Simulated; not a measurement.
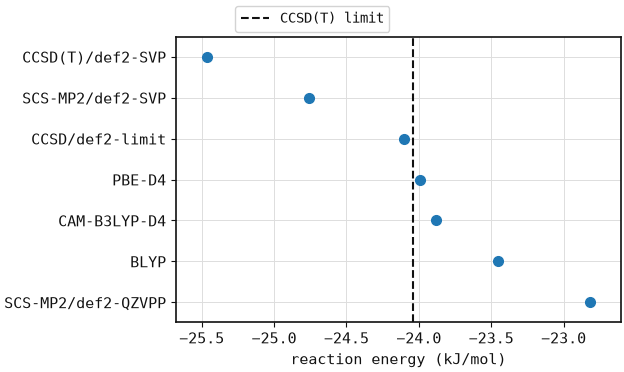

Electronic reaction energy of SiH₃S₂Cl (S[SiH](S)Cl) + GeSiH₆O (O[SiH2][GeH3]) → SiH₃SOCl (O[SiH](S)Cl) + GeSiH₆S (S[SiH2][GeH3]) (SMILES in brackets) at several levels (functionals in def2-TZVPP unless a basis is named), isolated molecules at PBE0-D4 triple-zeta geometries, minima by their frequencies, no zero-point or thermal terms. The line is frozen-core CCSD(T) at the basis limit (MP2 extrapolated from triple and quadruple zeta, plus CCSD(T) less MP2 in a smaller set). No dispersion term is added to BLYP. The distance of CCSD(T)/def2-SVP, SCS-MP2/def2-SVP and SCS-MP2/def2-QZVPP to the limit includes basis error.

**What do zero-point energy and temperature add?**

Zero-point change 1.0 kJ/mol; at 298.15 K and 1 bar the CCSD(T) limit plus thermal terms gives an enthalpy of reaction of −23.5 and a free energy of −22.9 kJ/mol (harmonic PBE0-D4 modes, ideal gas).

**Give the values.**

```tsv
level	kJ/mol	less CCSD(T) limit
CCSD(T)/def2-SVP	−25.5	−1.4
SCS-MP2/def2-SVP	−24.8	−0.7
CCSD/def2-limit	−24.1	−0.1
PBE-D4	−24.0	0.0
CAM-B3LYP-D4	−23.9	0.2
BLYP	−23.5	0.6
SCS-MP2/def2-QZVPP	−22.8	1.2
CCSD(T) limit	−24.0	0.0
```

Caveats: no scalar relativity up to krypton; outer-core shells are correlated without core-valence functions, which makes the correlated values less sure.
